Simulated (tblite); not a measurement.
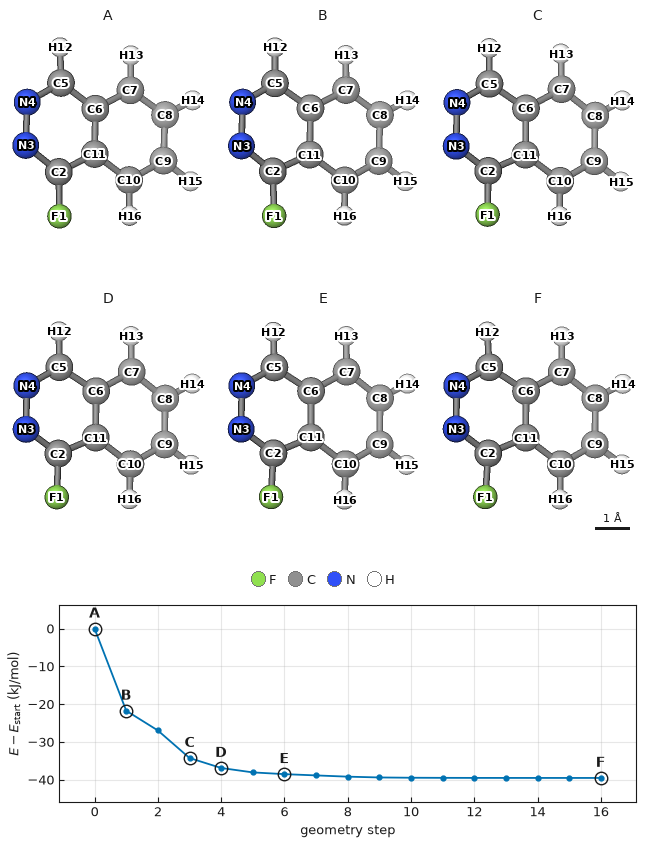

Frames of a relaxation of C₈H₅FN₂, marked on the history of the run. Style: ball-and-stick. Shown at a tilt.

Computed with GFN2-xTB geometry optimisation, gas phase in tblite 0.8.0. 

What happens along the run?

Answer. The largest move after the best rigid fit is that of F1, 0.15 Å. Largest moves by element: F 0.15 Å, H 0.11 Å, C 0.07 Å, N 0.03 Å. Near-neighbour distances that change, for instance: C2–N3 1.361 → 1.294 Å, N4–C5 1.341 → 1.299 Å, C5–C6 1.385 → 1.421 Å, C2–C11 1.392 → 1.422 Å. Bond angles that change, for instance: F1–C2–N3 122.8° → 116.5°, N3–C2–C11 120.7° → 125.2°, C7–C8–C9 116.9° → 120.9°. The energy falls by 39.5 kJ/mol in 16 geometry steps. The run took 0.09 s on 1 thread of Arm Neoverse V2 (shared host). From step 0 to 1: C2 moves most (0.04 Å), energy −21.7 kJ/mol. From step 1 to 3: F1 moves most (0.07 Å), energy −12.5 kJ/mol. From step 3 to 4: F1 moves most (0.03 Å), energy −2.64 kJ/mol. From step 4 to 6: F1 moves most (0.03 Å), energy −1.63 kJ/mol. From step 6 to 16: H12 moves most (0.04 Å), energy −1.01 kJ/mol.
